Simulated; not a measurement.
Run report: GeSe2, single-point calculation

System: GeSe2 (slab, 3 atoms in the cell).
Method: DFT HSE06+D3(BJ), scalar-relativistic, plane waves, PAW (unnamed code).

The run did not end well. Figures and captions count atoms from 1; the log counts them from 0 in places.

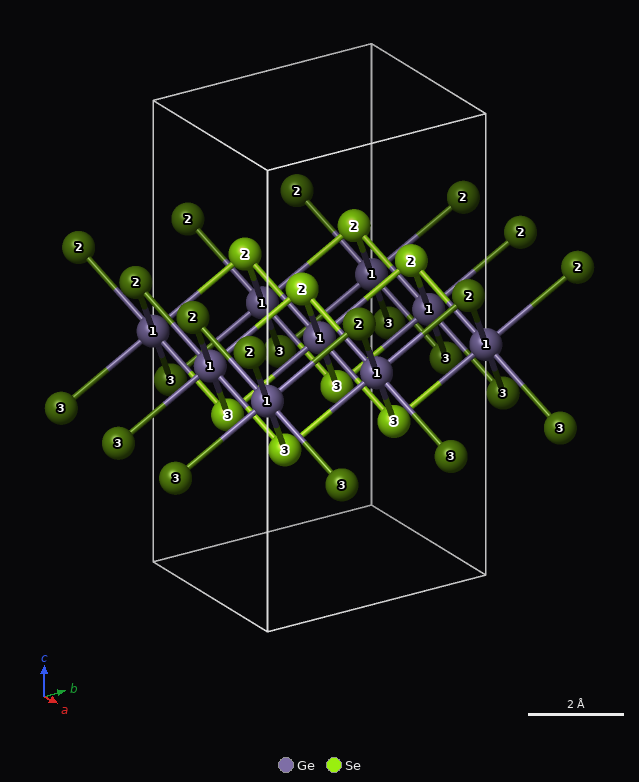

Figure 1. The structure as given in the input (ball-and-stick view of the 2 × 2 repeat of the cell, with the vacuum cut short, seen slightly off an axis; neighbours outside the cell are drawn fainter; atoms are numbered from 1 in the order of the input). An atom can appear more than once, as a periodic image.

Input file
```yaml
crystal:
  lattice:
    - [3.5879207745, 0.0, 0.0]
    - [-1.7939603873, 3.1072305375, 0.0]
    - [0.0, 0.0, 32.0]
  atoms:
    - { symbol: Ge, position: [0.0, 0.0, 0.5] }
    - { symbol: Se, position: [0.3333333333, 0.6666666667, 0.5474869107] }
    - { symbol: Se, position: [0.6666666667, 0.3333333333, 0.4525130893] }
  periodic: [true, true, false]
basis:
  ecutwfc: 420
kpoints:
  mp_grid: { grid: [12, 12, 1] }
  band_path:
    path:
      - [0, 0, 0]
      - [0.5, 0, 0]
      - [0.3333333333333, 0.3333333333333, 0]
      - [0, 0, 0]
    npoints: 3
hamiltonian:
  xc: hse06
  dispersion: d3bj
scf:
  occupations: { method: gaussian, width: 0.1 }
output:
  forces: true
  stress: true
  eigenvalues: true
  populations: true
  write_density: true
  write_potential: true
  elf: true
  volumetric_format: npy
```

Hardware: 2 threads of Arm Neoverse V2, 24 GiB of memory available, shared host.

Run as:
```bash
dft run input.yaml --threads 2 --pin off --max-ram 5120MiB --backend cpu --events-out ev --progress --plain --runs-dir out
```

What the program printed
```
Warning: output.stress: scf.convergence.dr2_threshold = 1e-7 eV (the SCF's general default) is looser than the 3e-10 eV advised for a printed stress (1e-10 eV for each atom of the cell: 3). What an SCF threshold leaves in a stress goes as its square root, and in the free energy as the threshold itself, and one threshold admits the most on a small cell: of the crystals measured, under no hybrid functional and no lock of the moments, on runs that ended without the residual-converged pass, on stresses that held no estimate of that error, the worst erred by over 100 MPa in a component at 1e-7 eV an atom and by under 5 at 1e-10. Set scf.convergence.dr2_threshold to 3e-10 eV or tighter. The threshold is an SCF's pass mark: one that does not reach it within its budget of iterations ends unconverged, or closes short of it on a stop that the run arms, and scf.convergence.dr2_threshold's page says what that costs each kind of run
Warning: output.stress: scf.exx.energy_threshold = 1e-6 eV is looser than the 3e-8 eV advised for a stress under a hybrid functional (1e-8 eV for each atom of the cell: 3). Every SCF of the exchange loop can meet its threshold on dr2 while the loop round them stops early: no threshold on dr2 bounds what that leaves in the stress. Set scf.exx.energy_threshold to 3e-8 eV or tighter. The threshold is the loop's pass mark: a loop that does not reach it within its budget of cycles ends unconverged, and scf.exx.energy_threshold's page has the law
Engine: dft, aarch64-unknown-linux-gnu
Pseudopotentials: kind: paw
Pseudopotential: Ge, paw, valence charge 14, recommended cutoff 420 eV (normal), Ge.paw
Pseudopotential: Se, paw, valence charge 16, recommended cutoff 420 eV (normal), Se.paw
Functional definition: HSE06
  parameter a = 0.25
  parameter omega = 0.11/bohr
  exchange = pbe_x - a*pbe_x_sr(omega) + a*exact_x_sr(omega)
  correlation = pbe_c
Crystal: 3 atoms, lattice volume = 356.752 Å³
Basis set: ecut = 420 eV, 6881 PW (Γ), exchange–correlation on 48×48×432 points (8 copies of the dense FFT grid, shifted against one another)
Bands: 28, of which v1, the nominal top of the filled ones, is band 23 counted from 1 (22 counted from 0)
Symmetry: 12 space group operations
Space group: P-3m1 (ITA 164), of the structure as read, at distance tolerance 7.1e-5 Å
k-points: 19 of 144
Non-local potential: Ge, projectors of the file, l = 0: 2, l = 1: 2, l = 2: 3, l = 3: 1
Non-local potential: Se, projectors of the file, l = 0: 2, l = 1: 2, l = 2: 3, l = 3: 1
PAW form: soft (Blöchl's): semilocal exchange-correlation on the pseudo side does not see the compensation charge
PAW frozen core: Ge, regenerated for the run's functional, and the local potential with it (the file was generated under x = pbe(κ = 0.804, μ = 0.2195149727645171), c = pbe(β = 0.06672455060314922))
PAW frozen core: Se, regenerated for the run's functional, and the local potential with it (the file was generated under x = pbe(κ = 0.804, μ = 0.2195149727645171), c = pbe(β = 0.06672455060314922))
PAW one-centre angular grid: Ge, 590 points (default); XC on 64 Gauss nodes
PAW one-centre angular grid: Se, 590 points (default); XC on 64 Gauss nodes
Initial density: superposition of atomic densities (neutral atoms: chi_scale 0, normalization atom), corrected by the library's trained network
Initial wavefunctions: pseudopotential atomic-orbital guess
Functional: x = pbe(κ = 0.804, μ = 0.2195149727645171), c = pbe(β = 0.06672455060314922), warm-up for x = pbe(κ = 0.804, μ = 0.2195149727645171) + 0.25 (exact − pbe) at short range (hse, ω = 0.20786987370883472 Å⁻¹), c = pbe(β = 0.06672455060314922); HSE06 as pw.x's `hse` composes it (authors' and Libxc's form: `xc: wpbeh`)
SCF iter   1: F=—  HF=-15234.384039 eV  |F-HF|=—  |Δ(HF+E_count)|=         —  Δρ=9.49e-4  dr2=9.98e-3  ethr=1.77e-3  ⟨swp⟩=14.0  Hψ=2316  notcnv=1
preconditioner: auto → none  [metal: Δε(μ)=0.090 eV  Ē_g=10.033 eV  σ=0.100 eV  W_gap=0.47  n_scr=18 (ndim 8)  ℏωp=7.9 eV  f_vac=0.787  D(μ)=1.32/eV (n_scr^D=8)  sad-step TF]
SCF iter   2: F=—  HF=-15234.383379 eV  |F-HF|=—  |Δ(HF+E_count)|=   6.60e-4  Δρ=5.11e-4  dr2=3.34e-3  ethr=2.17e-5  ⟨swp⟩=3.9  Hψ=1125  notcnv=0  defer=4
SCF iter   3: F=—  HF=-15234.384680 eV  |F-HF|=—  |Δ(HF+E_count)|=   1.30e-3  Δρ=2.91e-4  dr2=1.27e-3  ethr=7.26e-6  ⟨swp⟩=4.5  Hψ=1308  notcnv=0  defer=9
iter 4 solved again at ethr=5.41e-8 eV; its pass at ethr=2.76e-6 eV (dr2=2.49e-5 eV) is discarded
SCF iter   4: F=—  HF=-15234.384499 eV  |F-HF|=—  |Δ(HF+E_count)|=   1.80e-4  Δρ=8.46e-5  dr2=2.72e-5  ethr=5.41e-8  ⟨swp⟩=4.1  Hψ=2630  notcnv=0  defer=2
SCF iter   5: F=—  HF=-15234.384571 eV  |F-HF|=—  |Δ(HF+E_count)|=   7.15e-5  Δρ=3.58e-5  dr2=7.92e-6  ethr=5.41e-8  ⟨swp⟩=3.5  Hψ=1245  notcnv=0  defer=1
SCF iter   6: F=—  HF=-15234.384588 eV  |F-HF|=—  |Δ(HF+E_count)|=   1.69e-5  Δρ=7.95e-6  dr2=1.56e-7  ethr=1.72e-8  ⟨swp⟩=3.2  Hψ=1121  notcnv=0  defer=2
SCF iter   7: F=—  HF=-15234.384590 eV  |F-HF|=—  |Δ(HF+E_count)|=   2.22e-6  Δρ=2.90e-6  dr2=1.70e-8  ethr=3.40e-10  ⟨swp⟩=4.2  Hψ=1512  notcnv=0  defer=1
SCF iter   8: F=—  HF=-15234.384590 eV  |F-HF|=—  |Δ(HF+E_count)|=   1.41e-7  Δρ=5.88e-7  dr2=2.11e-9  ethr=3.70e-11  ⟨swp⟩=3.6  Hψ=1330  notcnv=0  defer=2
SCF iter   9: F=-15234.384590 eV  HF=-15234.384590 eV  |F-HF|=1.85e-9  |Δ(HF+E_count)|=   8.38e-9  Δρ=1.18e-7  dr2=4.10e-11  ethr=4.59e-12  ⟨swp⟩=3.9  Hψ=1157  notcnv=0  defer=1
SCF 1 converged in 9 iterations: F = -15234.384590 eV  dr2 = 4.10e-11
  greatest PAW one-centre occupation: 1.000 electrons in one spin orbital (limit 2), on the Se atom at site 2 (counted from 0), in its partial waves of l = 2
Initial density: handed on by an earlier stage of this run
Initial wavefunctions: those handed on with the density
Functional: x = pbe(κ = 0.804, μ = 0.2195149727645171) + 0.25 (exact − pbe) at short range (hse, ω = 0.20786987370883472 Å⁻¹), c = pbe(β = 0.06672455060314922); HSE06 as pw.x's `hse` composes it (authors' and Libxc's form: `xc: wpbeh`)
Exchange kernel: α = 0.2500, screened, ω = 0.2079 Å⁻¹, Wigner–Seitz truncation, v(0) = 1046.9320 eV·Å³, q-mesh 12×12×1, nearest image of the exchange supercell L = 32.00 Å, pair-density grid 18×18×135, without the augmentation charges, whose exchange is taken in its separable form by FFT convolution over the k-point mesh (sized by the pseudopotential files, 24×24×216 at the most), smooth part of the exact exchange by density-matrix convolution
Frozen-core exchange: fock
iter 1 solved again at ethr=6.11e-5 eV; its pass at ethr=1.00e-1 eV (dr2=2.81e-2 eV) is discarded
SCF iter   1: F=—  HF=-15238.120834 eV  |F-HF|=—  |Δ(HF+E_count)|=         —  Δρ=4.15e-3  dr2=3.62e-2  ethr=6.11e-5  ⟨swp⟩=7.8  Hψ=3120  notcnv=0
preconditioner: auto → none  [insulator: Δε(μ)=0.399 eV  Ē_g=11.376 eV  σ=0.100 eV  W_gap=0.99  n_scr=18 (ndim 8)  ℏωp=7.9 eV  f_vac=0.787  D(μ)=0.02/eV (n_scr^D=0)]
SCF iter   2: F=—  HF=-15238.100334 eV  |F-HF|=—  |Δ(HF+E_count)|=   2.05e-2  Δρ=1.62e-3  dr2=1.28e-2  ethr=6.11e-5  ⟨swp⟩=3.2  Hψ=1500  notcnv=0
SCF iter   3: F=—  HF=-15238.098804 eV  |F-HF|=—  |Δ(HF+E_count)|=   1.53e-3  Δρ=8.46e-4  dr2=5.60e-3  ethr=2.06e-5  ⟨swp⟩=4.3  Hψ=1309  notcnv=0  defer=1
SCF iter   4: F=—  HF=-15238.114506 eV  |F-HF|=—  |Δ(HF+E_count)|=   1.57e-2  Δρ=7.78e-4  dr2=1.10e-3  ethr=7.76e-6  ⟨swp⟩=3.9  Hψ=1259  notcnv=0  defer=1
SCF iter   5: F=—  HF=-15238.114226 eV  |F-HF|=—  |Δ(HF+E_count)|=   2.81e-4  Δρ=1.96e-4  dr2=1.07e-4  ethr=2.16e-6  ⟨swp⟩=2.9  Hψ=1010  notcnv=0
SCF iter   6: F=—  HF=-15238.114538 eV  |F-HF|=—  |Δ(HF+E_count)|=   3.13e-4  Δρ=7.99e-5  dr2=6.27e-5  ethr=1.51e-7  ⟨swp⟩=4.1  Hψ=1667  notcnv=0  defer=1
SCF iter   7: F=-15238.114522 eV  HF=-15238.114522 eV  |F-HF|=1.26e-7  |Δ(HF+E_count)|=   1.62e-5  Δρ=1.16e-5  dr2=2.60e-6  ethr=1.31e-7  ⟨swp⟩=3.1  Hψ=1065  notcnv=0  defer=1
SCF 2 stopped early in 7 iterations: F = -15238.114522 eV  dr2 = 2.60e-6
  Residual-converged pass: ⟨swp⟩=5.4  Hψ=1964  notcnv=0  max |occ|·‖R‖ = 6.7e-6 eV (tolerance 6.7e-6 eV)  dr2=2.64e-6  dr2_onsite=6.09e-8  max |Δocc| = 2.4e-10
hybrid outer 1: dexx = +1.932e-2 eV, tail = 2.21e-4 eV
Exchange kernel: α = 0.2500, screened, ω = 0.2079 Å⁻¹, Wigner–Seitz truncation, v(0) = 1046.9320 eV·Å³, q-mesh 12×12×1, nearest image of the exchange supercell L = 32.00 Å, pair-density grid 18×18×135, without the augmentation charges, whose exchange is taken in its separable form by FFT convolution over the k-point mesh (sized by the pseudopotential files, 24×24×216 at the most), smooth part of the exact exchange by density-matrix convolution
Frozen-core exchange: fock
SCF iter   1: F=—  HF=-15238.115227 eV  |F-HF|=—  |Δ(HF+E_count)|=         —  Δρ=3.75e-5  dr2=2.87e-6  ethr=2.40e-6  ⟨swp⟩=6.6  Hψ=1217  notcnv=0
preconditioner: auto → none  [insulator: Δε(μ)=0.457 eV  Ē_g=11.380 eV  σ=0.100 eV  W_gap=1.00  n_scr=18 (ndim 8)  ℏωp=7.9 eV  f_vac=0.788  D(μ)=0.00/eV (n_scr^D=0)]
SCF iter   2: F=—  HF=-15238.115230 eV  |F-HF|=—  |Δ(HF+E_count)|=   3.06e-6  Δρ=1.39e-5  dr2=6.07e-7  ethr=5.84e-9  ⟨swp⟩=4.0  Hψ=1801  notcnv=0
SCF iter   3: F=—  HF=-15238.115229 eV  |F-HF|=—  |Δ(HF+E_count)|=   2.32e-7  Δρ=2.60e-6  dr2=1.83e-7  ethr=9.25e-10  ⟨swp⟩=3.2  Hψ=1462  notcnv=0  defer=1
SCF iter   4: F=—  HF=-15238.115231 eV  |F-HF|=—  |Δ(HF+E_count)|=   1.49e-6  Δρ=4.19e-6  dr2=5.45e-8  ethr=2.41e-11  ⟨swp⟩=6.0  Hψ=2160  notcnv=0  defer=13
SCF iter   5: F=—  HF=-15238.115231 eV  |F-HF|=—  |Δ(HF+E_count)|=   1.52e-8  Δρ=5.73e-7  dr2=3.95e-9  ethr=2.41e-11  ⟨swp⟩=4.4  Hψ=1194  notcnv=0  defer=7
SCF iter   6: F=—  HF=-15238.115231 eV  |F-HF|=—  |Δ(HF+E_count)|=   2.70e-8  Δρ=6.70e-7  dr2=1.63e-9  ethr=1.24e-12 (applied; sched 1.00e-12)  ⟨swp⟩=4.3  Hψ=1816  notcnv=0
SCF iter   7: F=—  HF=-15238.115231 eV  |F-HF|=—  |Δ(HF+E_count)|=  4.09e-10  Δρ=5.97e-8  dr2=1.12e-10  ethr=1.00e-12  ⟨swp⟩=3.1  Hψ=1125  notcnv=0
SCF iter   8: F=-15238.115231 eV  HF=-15238.115231 eV  |F-HF|=1.16e-10  |Δ(HF+E_count)|=  9.20e-10  Δρ=1.14e-7  dr2=4.55e-11  ethr=1.00e-12  ⟨swp⟩=3.4  Hψ=1226  notcnv=0
SCF 3 converged in 8 iterations: F = -15238.115231 eV  dr2 = 4.55e-11
  Residual-converged pass: ⟨swp⟩=3.2  Hψ=1263  notcnv=0  max |occ|·‖R‖ = 2.6e-7 eV (tolerance 2.7e-7 eV)  dr2=4.50e-11  dr2_onsite=1.54e-11  max |Δocc| = 1.6e-15
hybrid outer 2: dexx = +2.026e-6 eV, tail = 7.98e-8 eV, Δε = 3.56e-3 eV (about 1.44e-4 eV left of the loop's levels), ΔF = 9.38e-3 eV/Å (tail 1.76e-3)
Exchange kernel: α = 0.2500, screened, ω = 0.2079 Å⁻¹, Wigner–Seitz truncation, v(0) = 1046.9320 eV·Å³, q-mesh 12×12×1, nearest image of the exchange supercell L = 32.00 Å, pair-density grid 18×18×135, without the augmentation charges, whose exchange is taken in its separable form by FFT convolution over the k-point mesh (sized by the pseudopotential files, 24×24×216 at the most), smooth part of the exact exchange by density-matrix convolution
Frozen-core exchange: fock
SCF iter   1: F=—  HF=-15238.115231 eV  |F-HF|=—  |Δ(HF+E_count)|=         —  Δρ=7.65e-7  dr2=8.73e-10  ethr=8.68e-10  ⟨swp⟩=10.2  Hψ=1317  notcnv=2
preconditioner: auto → none  [insulator: Δε(μ)=0.458 eV  Ē_g=11.380 eV  σ=0.100 eV  W_gap=1.00  n_scr=18 (ndim 8)  ℏωp=7.9 eV  f_vac=0.788  D(μ)=0.00/eV (n_scr^D=0)]
SCF iter   2: F=-15238.115231 eV  HF=-15238.115231 eV  |F-HF|=1.16e-10  |Δ(HF+E_count)|=   1.08e-9  Δρ=2.28e-7  dr2=1.49e-10  ethr=1.77e-12  ⟨swp⟩=4.0  Hψ=1819  notcnv=0
SCF 4 converged in 2 iterations: F = -15238.115231 eV  dr2 = 1.49e-10
  Residual-converged pass: ⟨swp⟩=3.8  Hψ=1125  notcnv=0  max |occ|·‖R‖ = 2.7e-7 eV (tolerance 2.7e-7 eV)  dr2=1.50e-10  dr2_onsite=3.21e-11  max |Δocc| = 2.3e-15
```

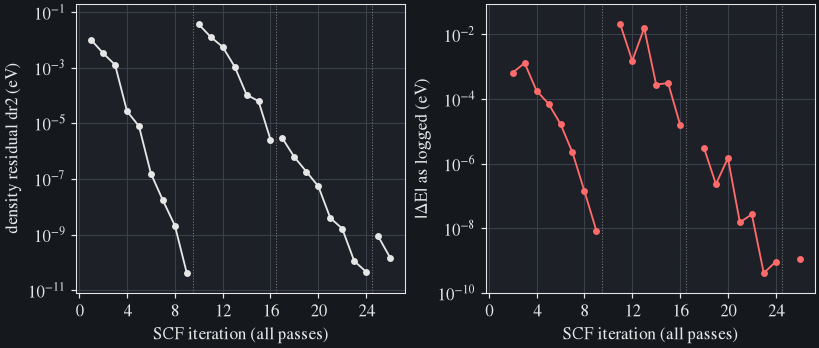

Figure 2. Convergence of the self-consistent field: density residual dr2 and size of the energy change against the SCF iteration. The run starts with a semilocal functional; after that each stretch between dotted lines is one SCF of the hybrid functional between two exact rebuilds of the exchange operator by the outer loop. Early passes are stopped at a loose threshold. The passes take 9, 7, 8 and 2 iterations.

```
hybrid outer 3: dexx = +6.062e-10 eV, tail = 3.76e-10 eV, Δε = 5.35e-5 eV (about 8.49e-6 eV left of the loop's levels), ΔF = 2.68e-4 eV/Å (tail 1.71e-4)
NSCF: frozen V_eff on 10 k-points
```

Outcome

```csv
quantity,value
outcome,stopped at the time limit
wall time,26 min (CPU time 51 min)
peak memory,4.5 GiB
```

What went wrong

The run was cut off by its time limit, so the output is incomplete. Warnings of the run: the exchange loop's threshold is looser than advised for the stress; the SCF threshold is looser than advised for the printed stress.
